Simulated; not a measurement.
# Zr2AuO3: a trial structure relaxed, part 4 of 4

Aim: relax Zr2AuO3 from this start, CsAu3S2 type (P-3m1, No. 164), and see where it ends.

DFT PBE, scalar-relativistic, plane waves, PAW. The steps go on from the part before.

## 5. Relaxing cell and atoms

input.yaml reads:

```yaml
crystal:
  lattice:
    - [5.6708179785, 0.0, 0.0]
    - [-2.8354089893, 4.9110724297, 0.0]
    - [0.0, 0.0, 2.9215225185]
  atoms:
    - { symbol: Zr, position: [0.6666666667, 0.3333333333, 0.5] }
    - { symbol: Zr, position: [0.3333333333, 0.6666666667, 0.5] }
    - { symbol: Au, position: [0.0, 0.0, 0.5] }
    - { symbol: O, position: [0.5, 0.0, 0.0] }
    - { symbol: O, position: [0.0, 0.5, 0.0] }
    - { symbol: O, position: [0.5, 0.5, 0.0] }
basis:
  ecutwfc: 420
kpoints:
  mp_grid: { grid: [12, 12, 12] }
hamiltonian:
  xc: pbe
scf:
  occupations: { method: gaussian, width: 0.1 }
output:
  forces: true
  stress: true
  eigenvalues: true
  write_density: true
  write_potential: true
  elf: true
  volumetric_format: npy
relax:
  adjacent_minimum: "off"
  f_tol: 0.01
  max_steps: 80
  cell: { stress_tol: 0.05 }
```

Started as:

```
dft run input.yaml --threads 1 --pin off --max-ram 2560MiB --backend cpu --events-out ev --progress --plain --runs-dir out
```

The program printed:

```text
Warning: RAYON_NUM_THREADS=1 ignored (pool sized by the plan → 1); use --threads N
[... 10 set-up lines as earlier in the session ...]
Crystal: 6 atoms, lattice volume = 81.364 Å³
Basis set: ecut = 420 eV, 1605 PW (Γ), exchange–correlation on 80×80×40 points (8 copies of the dense FFT grid, shifted against one another)
Bands: 37, of which v1, the nominal top of the filled ones, is band 31 counted from 1 (30 counted from 0)
[... 2 set-up lines as earlier in the session ...]
k-points: 133 of 1728
[... 10 set-up lines as earlier in the session ...]
SCF iter   1: F=—  HF=-23226.037637 eV  |F-HF|=—  |Δ(HF+E_count)|=         —  Δρ=8.53e-3  dr2=1.02e-1  ethr=1.77e-3  ⟨swp⟩=4.9  Hψ=17075  notcnv=0
preconditioner: auto → Kerker (q_TF=auto, 2.600 Å⁻¹)  [metal: Δε(μ)=0.011 eV  Ē_g=9.369 eV  σ=0.100 eV  W_gap=0.06  n_scr=32 (ndim 8)  ℏωp=25.0 eV  f_vac=0.000  D(μ)=1.26/eV (n_scr^D=6)]
SCF iter   2: F=—  HF=-23226.021734 eV  |F-HF|=—  |Δ(HF+E_count)|=   1.59e-2  Δρ=3.71e-3  dr2=2.30e-2  ethr=1.68e-4  ⟨swp⟩=1.0  Hψ=5989  notcnv=0  defer=1
SCF iter   3: F=—  HF=-23226.017097 eV  |F-HF|=—  |Δ(HF+E_count)|=   4.64e-3  Δρ=1.64e-3  dr2=4.85e-3  ethr=3.77e-5  ⟨swp⟩=1.8  Hψ=4931  notcnv=0  defer=1
SCF iter   4: F=—  HF=-23226.015963 eV  |F-HF|=—  |Δ(HF+E_count)|=   1.13e-3  Δρ=7.03e-4  dr2=7.58e-4  ethr=7.94e-6  ⟨swp⟩=2.1  Hψ=6729  notcnv=0  defer=1
SCF iter   5: F=—  HF=-23226.015809 eV  |F-HF|=—  |Δ(HF+E_count)|=   1.55e-4  Δρ=3.37e-4  dr2=8.50e-5  ethr=1.24e-6  ⟨swp⟩=2.0  Hψ=6686  notcnv=0  defer=1
SCF iter   6: F=—  HF=-23226.015781 eV  |F-HF|=—  |Δ(HF+E_count)|=   2.74e-5  Δρ=7.90e-5  dr2=4.34e-6  ethr=1.39e-7  ⟨swp⟩=2.5  Hψ=7332  notcnv=0  defer=16
SCF iter   7: F=—  HF=-23226.015784 eV  |F-HF|=—  |Δ(HF+E_count)|=   2.97e-6  Δρ=1.42e-5  dr2=1.51e-7  ethr=7.12e-9  ⟨swp⟩=2.0  Hψ=6649  notcnv=0  defer=16
SCF iter   8: F=-23226.015784 eV  HF=-23226.015784 eV  |F-HF|=1.22e-9  |Δ(HF+E_count)|=   9.90e-8  Δρ=2.67e-6  dr2=5.23e-9  ethr=1.64e-10  ⟨swp⟩=12.2  Hψ=31174  notcnv=0
SCF 1 converged in 8 iterations: F = -23226.015784 eV  dr2 = 5.23e-9
relax step   1: F+E_penalty+E_count = -23226.01578422 eV  Δ(F+E_penalty+E_count) = +0.000e0 eV  max|allowed force component| = 1.156e-17 eV/Å  Δτ_max = 0.0000 Å  P = +0.276 GPa  Ω = 81.364 Å³  (8 SCF iters, dr2 threshold 1.00e-7 eV, accepted)
Crystal: 6 atoms, lattice volume = 80.991 Å³
Basis set: ecut = 420 eV, 1581 PW (Γ), exchange–correlation on 80×80×40 points (8 copies of the dense FFT grid, shifted against one another)
[... 2 set-up lines as earlier in the session ...]
iter 1 solved again at ethr=1.04e-5 eV; its pass at ethr=3.10e-3 eV (dr2=6.35e-3 eV) is discarded
SCF iter   1: F=—  HF=-23226.021514 eV  |F-HF|=—  |Δ(HF+E_count)|=         —  Δρ=3.02e-3  dr2=6.04e-3  ethr=1.04e-5  ⟨swp⟩=2.0  Hψ=24320  notcnv=0
preconditioner: auto → Kerker (q_TF=auto, 2.602 Å⁻¹)  [metal: Δε(μ)=0.016 eV  Ē_g=9.239 eV  σ=0.100 eV  W_gap=0.09  n_scr=32 (ndim 8)  ℏωp=25.1 eV  f_vac=0.000  D(μ)=1.35/eV (n_scr^D=6)]
SCF iter   2: F=—  HF=-23226.020531 eV  |F-HF|=—  |Δ(HF+E_count)|=   9.83e-4  Δρ=1.70e-3  dr2=2.29e-3  ethr=9.91e-6  ⟨swp⟩=1.1  Hψ=4938  notcnv=0
SCF iter   3: F=—  HF=-23226.019979 eV  |F-HF|=—  |Δ(HF+E_count)|=   5.52e-4  Δρ=6.30e-4  dr2=3.51e-4  ethr=3.75e-6  ⟨swp⟩=2.4  Hψ=7869  notcnv=0
SCF iter   4: F=—  HF=-23226.019935 eV  |F-HF|=—  |Δ(HF+E_count)|=   4.40e-5  Δρ=2.18e-4  dr2=3.31e-5  ethr=5.76e-7  ⟨swp⟩=2.0  Hψ=7113  notcnv=0
SCF iter   5: F=—  HF=-23226.019932 eV  |F-HF|=—  |Δ(HF+E_count)|=   3.21e-6  Δρ=5.46e-5  dr2=2.53e-6  ethr=5.42e-8  ⟨swp⟩=2.4  Hψ=7776  notcnv=0
SCF iter   6: F=-23226.019931 eV  HF=-23226.019931 eV  |F-HF|=4.74e-8  |Δ(HF+E_count)|=   1.04e-7  Δρ=2.06e-5  dr2=2.68e-7  ethr=9.84e-10  ⟨swp⟩=10.0  Hψ=35456  notcnv=0
SCF 2 converged in 6 iterations: F = -23226.019931 eV  dr2 = 2.68e-7
relax step   2: F+E_penalty+E_count = -23226.01993144 eV  Δ(F+E_penalty+E_count) = -4.147e-3 eV  max|allowed force component| = 2.053e-17 eV/Å  Δτ_max = 0.0000 Å  P = +0.192 GPa  Ω = 80.991 Å³  energy of the carried Pulay correction = +1.315e-3 eV  (6 SCF iters, dr2 threshold 6.00e-7 eV, accepted)
Crystal: 6 atoms, lattice volume = 81.277 Å³
iter 1 solved again at ethr=1.47e-6 eV; its pass at ethr=3.10e-3 eV (dr2=8.94e-4 eV) is discarded
SCF iter   1: F=—  HF=-23226.022412 eV  |F-HF|=—  |Δ(HF+E_count)|=         —  Δρ=1.21e-3  dr2=9.06e-4  ethr=1.47e-6  ⟨swp⟩=2.4  Hψ=25504  notcnv=0
preconditioner: auto → Kerker (q_TF=auto, 2.601 Å⁻¹)  [metal: Δε(μ)=0.049 eV  Ē_g=9.244 eV  σ=0.100 eV  W_gap=0.27  n_scr=32 (ndim 8)  ℏωp=25.1 eV  f_vac=0.000  D(μ)=1.53/eV (n_scr^D=6)]
SCF iter   2: F=—  HF=-23226.022266 eV  |F-HF|=—  |Δ(HF+E_count)|=   1.46e-4  Δρ=7.08e-4  dr2=3.63e-4  ethr=1.47e-6  ⟨swp⟩=1.0  Hψ=4921  notcnv=0
SCF iter   3: F=—  HF=-23226.022188 eV  |F-HF|=—  |Δ(HF+E_count)|=   7.80e-5  Δρ=1.37e-4  dr2=1.65e-5  ethr=5.96e-7  ⟨swp⟩=2.2  Hψ=7580  notcnv=0
SCF iter   4: F=—  HF=-23226.022187 eV  |F-HF|=—  |Δ(HF+E_count)|=   1.37e-6  Δρ=8.45e-5  dr2=4.81e-6  ethr=2.71e-8  ⟨swp⟩=2.0  Hψ=7367  notcnv=0
SCF iter   5: F=-23226.022186 eV  HF=-23226.022186 eV  |F-HF|=1.27e-7  |Δ(HF+E_count)|=   7.45e-7  Δρ=2.05e-5  dr2=3.25e-7  ethr=9.84e-10  ⟨swp⟩=7.1  Hψ=33960  notcnv=0
SCF 3 converged in 5 iterations: F = -23226.022186 eV  dr2 = 3.25e-7
relax step   3: F+E_penalty+E_count = -23226.02218595 eV  Δ(F+E_penalty+E_count) = -2.255e-3 eV  max|allowed force component| = 9.252e-18 eV/Å  Δτ_max = 0.0000 Å  P = -0.072 GPa  Ω = 81.277 Å³  energy of the carried Pulay correction = +4.025e-4 eV  (5 SCF iters, dr2 threshold 6.00e-7 eV, accepted)
Crystal: 6 atoms, lattice volume = 81.232 Å³
iter 1 solved again at ethr=1.78e-8 eV; its pass at ethr=3.10e-3 eV (dr2=1.09e-5 eV) is discarded
SCF iter   1: F=—  HF=-23226.022324 eV  |F-HF|=—  |Δ(HF+E_count)|=         —  Δρ=9.77e-5  dr2=1.26e-5  ethr=1.78e-8  ⟨swp⟩=2.4  Hψ=22633  notcnv=0
preconditioner: auto → Kerker (q_TF=auto, 2.601 Å⁻¹)  [metal: Δε(μ)=0.049 eV  Ē_g=9.243 eV  σ=0.100 eV  W_gap=0.27  n_scr=32 (ndim 8)  ℏωp=25.1 eV  f_vac=0.000  D(μ)=1.49/eV (n_scr^D=6)]
SCF iter   2: F=—  HF=-23226.022334 eV  |F-HF|=—  |Δ(HF+E_count)|=   9.83e-6  Δρ=4.23e-5  dr2=1.74e-6  ethr=1.78e-8  ⟨swp⟩=2.0  Hψ=5776  notcnv=0
SCF iter   3: F=—  HF=-23226.022334 eV  |F-HF|=—  |Δ(HF+E_count)|=   3.09e-7  Δρ=2.20e-5  dr2=4.86e-7  ethr=2.86e-9  ⟨swp⟩=2.2  Hψ=6174  notcnv=0
SCF iter   4: F=—  HF=-23226.022334 eV  |F-HF|=—  |Δ(HF+E_count)|=   9.64e-8  Δρ=1.05e-5  dr2=8.52e-8  ethr=7.96e-10  ⟨swp⟩=2.0  Hψ=7186  notcnv=0
SCF iter   5: F=-23226.022334 eV  HF=-23226.022334 eV  |F-HF|=1.93e-9  |Δ(HF+E_count)|=   1.68e-8  Δρ=3.16e-6  dr2=8.57e-9  ethr=4.31e-11  ⟨swp⟩=7.5  Hψ=27541  notcnv=0
SCF 4 converged in 5 iterations: F = -23226.022334 eV  dr2 = 8.57e-9
relax step   4: F+E_penalty+E_count = -23226.02233363 eV  Δ(F+E_penalty+E_count) = -1.477e-4 eV  max|allowed force component| = 1.330e-17 eV/Å  Δτ_max = 0.0000 Å  P = +0.012 GPa  Ω = 81.232 Å³  energy of the carried Pulay correction = +5.328e-4 eV  (5 SCF iters, dr2 threshold 2.63e-8 eV, accepted)
[... 1 set-up line as earlier in the session ...]
iter 1 solved again at ethr=2.24e-8 eV; its pass at ethr=3.10e-3 eV (dr2=1.37e-5 eV) is discarded
SCF iter   1: F=—  HF=-23226.021925 eV  |F-HF|=—  |Δ(HF+E_count)|=         —  Δρ=8.91e-5  dr2=4.03e-7  ethr=2.24e-8  ⟨swp⟩=4.0  Hψ=32086  notcnv=0
preconditioner: auto → Kerker (q_TF=auto, 2.601 Å⁻¹)  [metal: Δε(μ)=0.049 eV  Ē_g=9.244 eV  σ=0.100 eV  W_gap=0.27  n_scr=32 (ndim 8)  ℏωp=25.1 eV  f_vac=0.000  D(μ)=1.49/eV (n_scr^D=6)]
SCF iter   2: F=—  HF=-23226.021949 eV  |F-HF|=—  |Δ(HF+E_count)|=   2.44e-5  Δρ=4.63e-5  dr2=1.17e-7  ethr=6.61e-10  ⟨swp⟩=2.1  Hψ=6828  notcnv=0
SCF iter   3: F=—  HF=-23226.021955 eV  |F-HF|=—  |Δ(HF+E_count)|=   5.44e-6  Δρ=4.72e-6  dr2=1.18e-8  ethr=1.91e-10  ⟨swp⟩=2.0  Hψ=7353  notcnv=0
SCF iter   4: F=—  HF=-23226.021955 eV  |F-HF|=—  |Δ(HF+E_count)|=   1.09e-9  Δρ=1.07e-6  dr2=8.68e-10  ethr=1.94e-11  ⟨swp⟩=2.0  Hψ=7058  notcnv=0
SCF iter   5: F=—  HF=-23226.021955 eV  |F-HF|=—  |Δ(HF+E_count)|=   1.62e-9  Δρ=4.40e-7  dr2=7.13e-11  ethr=1.42e-12  ⟨swp⟩=2.6  Hψ=7545  notcnv=0
SCF iter   6: F=-23226.021955 eV  HF=-23226.021955 eV  |F-HF|=1.82e-11  |Δ(HF+E_count)|=  1.02e-10  Δρ=1.82e-7  dr2=1.16e-11  ethr=1.00e-12  ⟨swp⟩=5.1  Hψ=20411  notcnv=0
SCF 5 converged in 6 iterations: F = -23226.021955 eV  dr2 = 1.16e-11
relax step   5: F+E_penalty+E_count = -23226.02195486 eV  Δ(F+E_penalty+E_count) = +3.788e-4 eV  max|allowed force component| = 1.330e-17 eV/Å  Δτ_max = 0.0000 Å  P = +0.004 GPa  Ω = 81.232 Å³  stress off target by 6.03e-2 GPa  SCF on the basis re-selected at this cell (its energy is not comparable with the rows above)  (6 SCF iters)
basis re-selected at this cell: Δ(F+E_penalty+E_count) = +3.788e-4 eV, ΔP = -0.007 GPa vs the last step (what re-selecting the basis moved, of the pressure what is left beyond the Pulay correction that the steps carried, after the strain that the cell walked since its last selection, with what the two solves' SCF thresholds leave and, on support functions, any second-order correction that the steps lacked; it is no measure of the basis error at this ecutwfc). This SCF's stress stands 6.03e-2 GPa from its target on what of the cell is left free (relax.cell.stress_tol is 5.00e-2 GPa) and its largest allowed force component is 1.33e-17 eV/Å (relax.f_tol is 1.00e-2 eV/Å): not within both, so this SCF does not close the relaxation
Crystal: 6 atoms, lattice volume = 81.228 Å³
iter 1 solved again at ethr=3.75e-9 eV; its pass at ethr=3.10e-3 eV (dr2=2.29e-6 eV) is discarded
SCF iter   1: F=—  HF=-23226.021966 eV  |F-HF|=—  |Δ(HF+E_count)|=         —  Δρ=5.21e-5  dr2=1.89e-6  ethr=3.75e-9  ⟨swp⟩=2.9  Hψ=23491  notcnv=0
preconditioner: auto → Kerker (q_TF=auto, 2.601 Å⁻¹)  [metal: Δε(μ)=0.049 eV  Ē_g=9.243 eV  σ=0.100 eV  W_gap=0.27  n_scr=32 (ndim 8)  ℏωp=25.1 eV  f_vac=0.000  D(μ)=1.48/eV (n_scr^D=6)]
SCF iter   2: F=—  HF=-23226.021978 eV  |F-HF|=—  |Δ(HF+E_count)|=   1.23e-5  Δρ=2.86e-5  dr2=6.56e-7  ethr=3.10e-9  ⟨swp⟩=1.2  Hψ=4957  notcnv=0
SCF iter   3: F=—  HF=-23226.021978 eV  |F-HF|=—  |Δ(HF+E_count)|=   1.50e-7  Δρ=1.28e-5  dr2=1.44e-7  ethr=1.08e-9  ⟨swp⟩=2.5  Hψ=8145  notcnv=0
SCF iter   4: F=—  HF=-23226.021978 eV  |F-HF|=—  |Δ(HF+E_count)|=   2.90e-8  Δρ=3.73e-6  dr2=1.06e-8  ethr=2.35e-10  ⟨swp⟩=2.0  Hψ=7040  notcnv=0
SCF iter   5: F=-23226.021978 eV  HF=-23226.021978 eV  |F-HF|=5.89e-10  |Δ(HF+E_count)|=   1.02e-9  Δρ=1.20e-6  dr2=1.24e-9  ethr=1.49e-11  ⟨swp⟩=7.0  Hψ=26507  notcnv=0
SCF 6 converged in 5 iterations: F = -23226.021978 eV  dr2 = 1.24e-9
relax step   6: F+E_penalty+E_count = -23226.02197804 eV  Δ(F+E_penalty+E_count) = -2.318e-5 eV  max|allowed force component| = 1.850e-17 eV/Å  Δτ_max = 0.0000 Å  P = -0.000 GPa  Ω = 81.228 Å³  energy of the carried Pulay correction = +1.800e-5 eV  (5 SCF iters, dr2 threshold 9.08e-9 eV, accepted)
iter 1 solved again at ethr=2.27e-8 eV; its pass at ethr=3.10e-3 eV (dr2=1.38e-5 eV) is discarded
SCF iter   1: F=—  HF=-23226.021950 eV  |F-HF|=—  |Δ(HF+E_count)|=         —  Δρ=2.43e-6  dr2=2.05e-9  ethr=2.27e-8  ⟨swp⟩=4.0  Hψ=32147  notcnv=0
SCF iter   2: F=—  HF=-23226.021962 eV  |F-HF|=—  |Δ(HF+E_count)|=   1.21e-5  Δρ=1.54e-6  dr2=5.34e-10  ethr=3.37e-12  ⟨swp⟩=3.1  Hψ=11586  notcnv=0
SCF iter   3: F=—  HF=-23226.021962 eV  |F-HF|=—  |Δ(HF+E_count)|=  3.89e-10  Δρ=7.96e-7  dr2=2.02e-10  ethr=1.00e-12  ⟨swp⟩=1.0  Hψ=4921  notcnv=0
SCF iter   4: F=-23226.021962 eV  HF=-23226.021962 eV  |F-HF|=7.28e-12  |Δ(HF+E_count)|=  1.49e-10  Δρ=1.89e-7  dr2=1.68e-11  ethr=1.00e-12  ⟨swp⟩=5.4  Hψ=23774  notcnv=0
SCF 7 converged in 4 iterations: F = -23226.021962 eV  dr2 = 1.68e-11
relax step   7: F+E_penalty+E_count = -23226.02196231 eV  Δ(F+E_penalty+E_count) = +1.574e-5 eV  max|allowed force component| = 1.581e-17 eV/Å  Δτ_max = 0.0000 Å  P = -0.001 GPa  Ω = 81.228 Å³  stress off target by 1.22e-3 GPa  SCF on the basis re-selected at this cell (its energy is not comparable with the rows above)  (4 SCF iters)
basis re-selected at this cell: Δ(F+E_penalty+E_count) = +1.574e-5 eV, ΔP = -0.000 GPa vs the last step (what re-selecting the basis moved, of the pressure what is left beyond the Pulay correction that the steps carried, after the strain that the cell walked since its last selection, with what the two solves' SCF thresholds leave and, on support functions, any second-order correction that the steps lacked; it is no measure of the basis error at this ecutwfc). This SCF's stress stands 1.22e-3 GPa from its target on what of the cell is left free (relax.cell.stress_tol is 5.00e-2 GPa) and its largest allowed force component is 1.58e-17 eV/Å (relax.f_tol is 1.00e-2 eV/Å): within both
SCF converged after 4 iterations
Free energy (F): -23226.021962 eV
Harris-Foulkes:  -23226.021962 eV  (|F-HF|=7.28e-12)
Internal energy: -23226.014533 eV  (E = F + TS)
E sigma→0 (E₀):  -23226.018248 eV
Entropy (-TS):   -0.007430 eV (-1.238 meV/atom)
Fermi energy:    15.439740 eV
--- Per-component energies (eV) ---
  E_band       = -431.461527
  E_kinetic    = 1802.622469
  E_local      = -4101.658824  (includes V_loc(G=0)·N_el)
  E_nonlocal   = 370.981915
  E_hartree    = 1534.307967
  E_xc         = -776.151176
  E_vxc        = -944.111883  (∫ρ·V_xc dr)
  E_paw        = -16087.189651  (= ΣΔE_a)
  E_vpaw       = -627.920157  (= ΣTr[D̂ρ^β])
  E_aug_tail   = 0.008962  (compensation charges beyond the density's cutoff)
  E_ewald      = -5968.936195
  E_smearing   = -0.007430  (= −TS)
  E_closure    = 0.000000  (closes the sum)
  Σ components = -23226.021962   (vs F -23226.021962, Δ=0.00e0)
--- Forces (eV/Å), atoms counted from 1 ---
  atom   1  Zr    -0.00000000     0.00000000    -0.00000000
  atom   2  Zr     0.00000000    -0.00000000     0.00000000
  atom   3  Au     0.00000000     0.00000000     0.00000000
  atom   4  O      0.00000000     0.00000000     0.00000000
  atom   5  O      0.00000000     0.00000000     0.00000000
  atom   6  O     -0.00000000     0.00000000     0.00000000
  max |Σ_I F_I| component: 2.31e-18 eV/Å
--- Stress (GPa, compression-positive) ---
       -0.001225       0.000000       0.000000
        0.000000      -0.001225       0.000000
        0.000000       0.000000       0.000698
  P = ⅓ Tr σ = -0.0006 GPa (-0.006 kbar)
--- Band table (eV; the first three rows and the last of 133) ---
  k-point 0: bands = ["-89.5446", "-41.0569", "-41.0569", "-40.8198", "-35.4215", "-35.3492", "-13.9213", "-13.9213", "-13.3332", "-13.3332", "-12.8971", "-12.7765", "-5.3601", "-3.9837", "-3.9837", "6.4574", "8.7436", "8.7436", "9.0338", "9.0338", "10.2344", "10.2884", "10.2884", "10.7280", "10.7394", "11.3133", "11.4730", "11.4730", "12.7053", "12.7053", "13.7592", "16.0917", "16.0917", "17.0772", "17.5124", "17.5124", "17.5677"]
  k-point 1: bands = ["-89.5444", "-41.0565", "-41.0565", "-40.8257", "-35.4124", "-35.3406", "-13.8963", "-13.8963", "-13.3215", "-13.3215", "-13.0169", "-12.8633", "-5.2366", "-4.0376", "-4.0376", "6.6646", "8.7444", "8.7444", "8.9709", "8.9709", "9.9616", "10.1285", "10.1285", "10.5972", "11.2537", "11.3395", "11.4937", "11.4937", "12.6499", "12.6499", "13.9654", "16.2782", "16.2782", "17.1837", "17.3596", "17.3596", "17.8323"]
  k-point 2: bands = ["-89.5439", "-41.0551", "-41.0551", "-40.8420", "-35.3873", "-35.3170", "-13.8269", "-13.8269", "-13.3270", "-13.2893", "-13.2893", "-13.0945", "-4.9125", "-4.1866", "-4.1866", "7.2315", "8.6546", "8.6546", "8.8234", "8.8234", "9.2506", "9.8588", "9.8588", "11.1376", "11.4122", "11.5506", "11.5506", "11.7713", "12.4973", "12.4973", "14.6001", "16.7647", "16.7647", "16.9312", "16.9312", "17.4995", "18.5131"]
  k-point 132: bands = ["-89.5418", "-41.0497", "-41.0497", "-40.9081", "-35.2508", "-35.2508", "-14.1982", "-14.1982", "-13.5524", "-13.3394", "-13.3394", "-13.1215", "-4.8313", "-4.2678", "-4.2678", "7.9218", "7.9218", "8.1490", "8.4553", "8.6058", "8.6058", "9.5394", "10.5362", "10.5362", "11.5598", "11.7462", "11.7462", "11.8799", "11.8799", "15.5572", "16.2887", "16.2887", "17.6227", "18.4934", "18.4934", "18.5397", "18.9668"]
--- Relaxed structure (5 steps of the walk, 5 accepted, 2 SCFs on fresh bases) ---
  F+E_penalty+E_count = -23226.02196231 eV   max|allowed force component| = 1.581e-17 eV/Å   (the final SCF, on the basis selected at the relaxed cell)
  cell:  # Å, volume = 81.2275 Å³
    - [5.642593598009487, 2.872395533249698e-11, -3.675636601563911e-35]
    - [-2.8212967990296187, 4.886629399093292, -7.257023619167411e-35]
    - [-1.8936342414374162e-35, -5.410383546964046e-35, 2.9458795656837737]
  atoms:
    - { symbol: Zr, position: [0.6666666666666666, 0.3333333333333333, 0.4999999999999999] }
    - { symbol: Zr, position: [0.33333333333333326, 0.6666666666666667, 0.4999999999999999] }
    - { symbol: Au, position: [-4.61403704258742e-35, 5.2424269572156434e-36, 0.4999999999999999] }
    - { symbol: O, position: [0.4999999999999999, -6.907266844733502e-71, 1.3363823550460978e-51] }
    - { symbol: O, position: [-1.0952332936311128e-70, 0.49999999999999994, 0.0] }
    - { symbol: O, position: [0.4999999999999999, 0.5, 0.0] }
```

Run time: 76 s. Hardware: 1 thread of Intel Xeon 6975P-C (Granite Rapids), shared host; peak memory 0.64 GiB.

The steps of the relaxation:

| step | energy from step 1 (eV/cell) | largest force component (eV/Å) | pressure (GPa) | volume (Å³) |
| --- | --- | --- | --- | --- |
| 1 | 0.0000 | 0.0000 | 0.28 | 81.36 |
| 2 | -0.0041 | 0.0000 | 0.19 | 80.99 |
| 3 | -0.0064 | 0.0000 | -0.07 | 81.28 |
| 4 | -0.0066 | 0.0000 | 0.01 | 81.23 |
| 5 | -0.0062 | 0.0000 | 0.00 | 81.23 |
| 6 | -0.0062 | 0.0000 | 0.00 | 81.23 |
| 7 | -0.0062 | 0.0000 | 0.00 | 81.23 |

Step 1 is the start. Steps 5, 7 each repeat the geometry before them on a plane-wave basis chosen anew, so the energy can jump there without any move.

|  | before | after | change |
| --- | --- | --- | --- |
| a (Å) | 5.671 | 5.643 | -0.5 % |
| b (Å) | 5.671 | 5.643 | -0.5 % |
| c (Å) | 2.922 | 2.946 | +0.8 % |
| volume (Å³/atom) | 13.56 | 13.54 | -0.2 % |
| shortest distance (Å) | 2.194 | 2.196 | +0.1 % |
| space group (0.01 Å) | P6/mmm | P6/mmm | same |

The run keeps the 24 symmetry operations of the start, so it could not have lowered the symmetry.

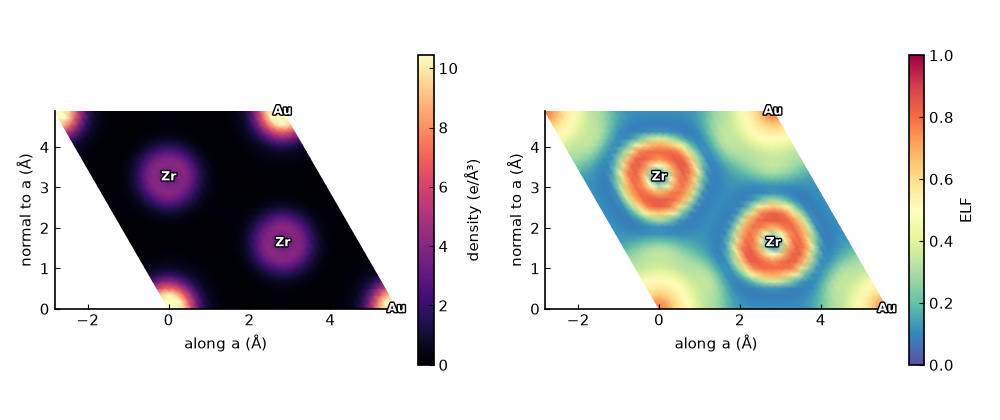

Density (left) and ELF (right) in a lattice plane of the grid's cell (edges 5.64 and 5.64 Å, at 0.500 of the third edge), which holds Zr and Au. Only atoms in the plane are labelled; the density scale stops at 10.44 e/Å³. Both are smooth fields of the valence electrons: close to the nuclei they are not physical.

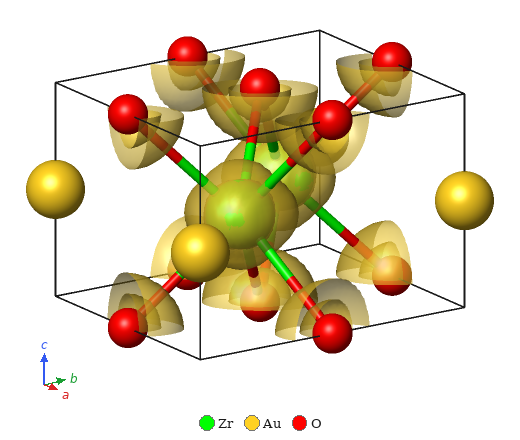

Surface of ELF = 0.77, drawn in one cell.

The highest ELF values outside the cores: 0.83 in the shell around O, 0.6 Å from O.

## 6. Results

What follows sums up all 4 parts. Changes of volume or cell count from the first structure of part 1.

Formation energies count from the elements, computed with the same settings in runs not shown here.

| quantity | value |
| --- | --- |
| cell | a = 5.643 Å, b = 5.643 Å, c = 2.946 Å, α = 90.00°, β = 90.00°, γ = 120.00° |
| space group | P6/mmm (No. 191) |
| volume | 13.54 Å³/atom |
| gap on the mesh | none (metal) |
| formation energy from the elements | -2.353 eV/atom |

In words: The structure ended in another space group than at the start: P-3m1 to P6/mmm. With -2.35 eV/atom it lies under the elements, which doesn't yet make it stable against other compounds of them. Spin-orbit coupling is left out for Au. Spin polarisation is off in the runs that give these values; a magnetic solution could lie lower.
